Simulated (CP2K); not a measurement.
# CH6NSi (SMILES NC[SiH2]): PM3

Aim: the vertical electron affinity of CH6NSi at PM3, from 2 runs. 

The calculation is run with CP2K 2026.2.

5 further runs of the same task are left out: 5 set aside as unsound or not needed.

## (1) Starting point

The species is CH6NSi (9 atoms), meant as a doublet with charge 0. As SMILES, `NC[SiH2]`. Geometry: relaxed at GFN2-xTB. This is one conformer, not always the lowest.

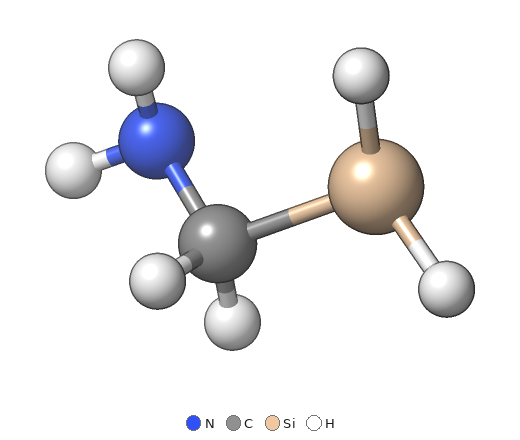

The structure, seen from a chosen angle (nitrogen blue, carbon grey, silicon light orange, hydrogen white).

## (2) Energy and gradient at PM3

The input, mol.inp:

```
&FORCE_EVAL
   METHOD QS
   &DFT
      MULTIPLICITY 2
      LSD T
      &QS
         METHOD PM3
         EPS_DEFAULT 1.0E-10
         &SE
            &COULOMB
               CUTOFF [angstrom] 50
               RC_RANGE [angstrom] 0
            &END COULOMB
            &EXCHANGE
               CUTOFF [angstrom] 50
               RC_RANGE [angstrom] 0
            &END EXCHANGE
         &END SE
      &END QS
      &POISSON
         PERIODIC NONE
         POISSON_SOLVER ANALYTIC
      &END POISSON
      &SCF
         SCF_GUESS ATOMIC
         EPS_SCF 1.0E-06
         MAX_SCF 30
         &OT
            MINIMIZER DIIS
            PRECONDITIONER FULL_ALL
         &END OT
         &OUTER_SCF
            EPS_SCF 1.0E-06
            MAX_SCF 10
         &END OUTER_SCF
      &END SCF
      &PRINT
         &MOMENTS
            PERIODIC F
            REFERENCE COM
            MAX_MOMENT 1
         &END MOMENTS
         &MO_CUBES
            NLUMO 1
            NHOMO -1
            WRITE_CUBE F
         &END MO_CUBES
         &HIRSHFELD OFF
         &END HIRSHFELD
      &END PRINT
   &END DFT
   &SUBSYS
      &CELL
         ABC 12.3 13.6 13.8
         PERIODIC NONE
      &END CELL
      &COORD
         N     -0.922310     0.605150    -0.873760
         C      0.285840     0.489560    -0.067900
         Si     0.039820    -0.838730     1.272390
         H     -1.101120    -0.264730    -1.363860
         H     -0.823570     1.334660    -1.572910
         H      0.468760     1.462400     0.394230
         H      1.182050     0.258350    -0.671740
         H     -0.303570    -2.135920     0.697540
         H      1.174100    -0.910740     2.186000
      &END COORD
      &TOPOLOGY
         &CENTER_COORDINATES
         &END CENTER_COORDINATES
      &END TOPOLOGY
   &END SUBSYS
   &PRINT
      &FORCES ON
      &END FORCES
   &END PRINT
&END FORCE_EVAL
&GLOBAL
   PROJECT mol
   RUN_TYPE ENERGY_FORCE
   PRINT_LEVEL MEDIUM
&END GLOBAL
```

Launch:

```sh
$ OMP_NUM_THREADS=1 cp2k.psmp mol.inp > mol.out
```

Output:

```text
CP2K| version string:                                       CP2K version 2026.2
[...]
 GLOBAL| Method name                                                        CP2K
[...]
 GLOBAL| Run type                                                   ENERGY_FORCE
[...]
                             - Atoms:                                          9
[...]
                             - Spherical basis functions:                     18
[...]
 Number of electrons:                                                         10
[...]
     1 OT DIIS     0.15E+00    0.0     0.21682244       -12.7375493644 -1.27E+01
[...]
     8 OT DIIS     0.15E+00    0.0     0.00000082       -16.3282225354 -1.07E-09
  *** SCF run converged in     8 steps ***
  Core-core repulsion energy [eV]:                            890.84797992562403
  Core Hamiltonian energy [eV]:                              -655.81809698726795
  Two-electron integral energy [eV]:                        -1358.68682809001029
  Electronic energy [eV]:                                   -1335.16151103227321
  Total energy [eV]:                                         -444.31353110664895
  Atomic reference energy [eV]:                               445.63884024369645
  Heat of formation [kcal/mol]:                                30.56235716838623
[...]
 SE_DIPOLE| Moment [Debye]         -1.33291878       0.11419390       1.14113035
 SE_DIPOLE| Derivative [a.u.]       0.00000000       0.00000000       0.00000000
 *** WARNING in qs_scf_post_se.F:140 :: Printing of MO cube files not ***
 *** implemented for Semi-Empirical method.                           ***
 ENERGY| Total FORCE_EVAL ( QS ) energy [hartree]            -16.328222535587120
 FORCES| Atomic forces [hartree/bohr]
 FORCES|   Atom     x               y               z               |f|
 FORCES|      1 -8.86509030E-03 -1.49466253E-03 -1.79438461E-02   2.00700138E-02
 FORCES|      2  2.69845689E-04 -1.00182011E-02  4.64964680E-03   1.10479132E-02
 FORCES|      3 -2.77101522E-04  1.20676426E-02 -1.05841705E-02   1.60539543E-02
 FORCES|      4  2.21520012E-03  9.41746964E-03  6.83047593E-03   1.18427719E-02
 FORCES|      5  2.34858626E-05 -8.17440610E-03  8.73650505E-03   1.19644468E-02
 FORCES|      6  1.29551334E-03  5.73577388E-03  4.59536464E-03   7.46289709E-03
 FORCES|      7  3.11788397E-03 -1.24090223E-03  4.90923533E-04   3.39146645E-03
 FORCES|      8 -2.51128306E-03 -6.09594323E-03 -1.39600361E-03   6.73913144E-03
 FORCES|      9  4.73154589E-03 -1.96770881E-04  4.62110425E-03   6.61670989E-03
 FORCES| Sum     3.60822483E-16  5.27355937E-16  4.57966998E-16
 FORCES| Total atomic force                                       7.86149425E-16
[...]
```

It took 1.2 s on 1 thread of Arm Neoverse N1, shared host; peak memory 0.14 GiB.

## (3) The singlet anion at the same level

The input, job.inp:

```
&GLOBAL
    PROJECT_NAME job
    RUN_TYPE ENERGY_FORCE
    PRINT_LEVEL MEDIUM
&END GLOBAL

&FORCE_EVAL
    METHOD QS
    &DFT
        CHARGE -1
        MULTIPLICITY 1
        &QS
            METHOD PM3
            EPS_DEFAULT 1.0E-10
            &SE
                &COULOMB
                    CUTOFF [angstrom] 50
                    RC_RANGE [angstrom] 0
                &END COULOMB
                &EXCHANGE
                    CUTOFF [angstrom] 50
                    RC_RANGE [angstrom] 0
                &END EXCHANGE
            &END SE
        &END QS
        &POISSON
            PERIODIC NONE
            POISSON_SOLVER ANALYTIC
        &END POISSON
        &SCF
            SCF_GUESS ATOMIC
            EPS_SCF 1.0E-06
            MAX_SCF 50
            &OT ON
                MINIMIZER DIIS
                PRECONDITIONER FULL_ALL
            &END OT
            &OUTER_SCF
                EPS_SCF 1.0E-06
                MAX_SCF 5
            &END OUTER_SCF
        &END SCF
        # extra output
        &PRINT
            &MOMENTS
                PERIODIC F
                REFERENCE COM
                MAX_MOMENT 1
            &END MOMENTS
            &MO_CUBES
                NLUMO 3
                NHOMO -1
                WRITE_CUBE F
            &END MO_CUBES
            &HIRSHFELD OFF
            &END HIRSHFELD
        &END PRINT
    &END DFT
    # structure
    &SUBSYS
        &CELL
            ABC [angstrom] 12.3 13.6 13.8
            PERIODIC NONE
        &END CELL
        &COORD
            N     -0.922310     0.605150    -0.873760
            C      0.285840     0.489560    -0.067900
            Si     0.039820    -0.838730     1.272390
            H     -1.101120    -0.264730    -1.363860
            H     -0.823570     1.334660    -1.572910
            H      0.468760     1.462400     0.394230
            H      1.182050     0.258350    -0.671740
            H     -0.303570    -2.135920     0.697540
            H      1.174100    -0.910740     2.186000
        &END COORD
        &TOPOLOGY
            &CENTER_COORDINATES
            &END CENTER_COORDINATES
        &END TOPOLOGY
    &END SUBSYS
    &PRINT
        &FORCES ON
        &END FORCES
    &END PRINT
&END FORCE_EVAL
```

Launch:

```sh
$ OMP_NUM_THREADS=1 cp2k.psmp -i job.inp -o job.out
```

Output:

```text
CP2K| version string:                                       CP2K version 2026.2
[...]
 GLOBAL| Method name                                                        CP2K
[...]
 GLOBAL| Run type                                                   ENERGY_FORCE
[...]
                             - Atoms:                                          9
[...]
                             - Spherical basis functions:                     18
[...]
 Number of electrons:                                                         20
[...]
     1 OT DIIS     0.15E+00    0.0     0.41342580       -12.9595296305 -1.30E+01
[...]
     4 OT DIIS     0.15E+00    0.0     0.00000050       -16.3783020532 -1.55E-10
  *** SCF run converged in     4 steps ***
  Core-core repulsion energy [eV]:                            890.84797992562403
  Core Hamiltonian energy [eV]:                              -676.37569189266424
  Two-electron integral energy [eV]:                        -1320.29710424071163
  Electronic energy [eV]:                                   -1336.52424401302005
  Total energy [eV]:                                         -445.67626408739596
  Atomic reference energy [eV]:                               445.63884024369645
  Heat of formation [kcal/mol]:                                -0.86301440606222
[...]
 SE_DIPOLE| Moment [Debye]         -2.49008520      -1.93219736       6.19040863
 SE_DIPOLE| Derivative [a.u.]       0.00000000       0.00000000       0.00000000
 *** WARNING in qs_scf_post_se.F:140 :: Printing of MO cube files not ***
 *** implemented for Semi-Empirical method.                           ***
 ENERGY| Total FORCE_EVAL ( QS ) energy [hartree]            -16.378302053180303
 FORCES| Atomic forces [hartree/bohr]
 FORCES|   Atom     x               y               z               |f|
 FORCES|      1 -8.16436948E-03 -2.19367718E-03 -1.53093629E-02   1.74884459E-02
 FORCES|      2  1.19065111E-02 -1.31599887E-02 -3.72741041E-03   1.81340536E-02
 FORCES|      3 -3.82053172E-02  2.23782409E-02  1.87242226E-02   4.80731571E-02
 FORCES|      4  1.68083783E-03  9.92991374E-03  7.18196427E-03   1.23696812E-02
 FORCES|      5  1.88231381E-03 -8.38674088E-03  5.70354014E-03   1.03155658E-02
 FORCES|      6  7.56451429E-04  4.16254302E-03  5.64082152E-03   7.05108861E-03
 FORCES|      7  2.10170017E-03  3.40115103E-03 -3.95498844E-03   5.62378036E-03
 FORCES|      8  1.02136798E-02 -1.11248742E-02 -1.01650934E-02   1.82047028E-02
 FORCES|      9  1.78281926E-02 -5.00656766E-03 -4.09369341E-03   1.89649280E-02
 FORCES| Sum    -1.66533454E-16  1.80411242E-16 -1.11022302E-16
 FORCES| Total atomic force                                       2.69457898E-16
[...]
```

Run time: 1 s. Hardware: 1 thread of Arm Neoverse N1, shared host; peak memory 0.14 GiB.

## (4) Outcome

At PM3:

```
                                                 quantity          value
                             doublet CH6NSi: total energy   -16.32822 Eh
                            doublet CH6NSi: dipole moment         1.76 D
doublet CH6NSi: heat of formation at this unrelaxed shape  30.6 kcal/mol
                 doublet CH6NSi: largest force on an atom     1.032 eV/Å
                              singlet anion: total energy   -16.37830 Eh
 singlet anion: heat of formation at this unrelaxed shape  -0.9 kcal/mol
                  singlet anion: largest force on an atom     2.472 eV/Å
        vertical electron affinity (to the singlet anion)       1.363 eV
```

**Reading.** At fixed nuclei the extra electron is bound by 1.36 eV (131 kJ/mol). The largest force (doublet CH6NSi) is 1.03 eV/Å: the shape isn't a stationary point for this species at this level. A minimal valence basis can't be trusted even for the sign of an electron affinity.
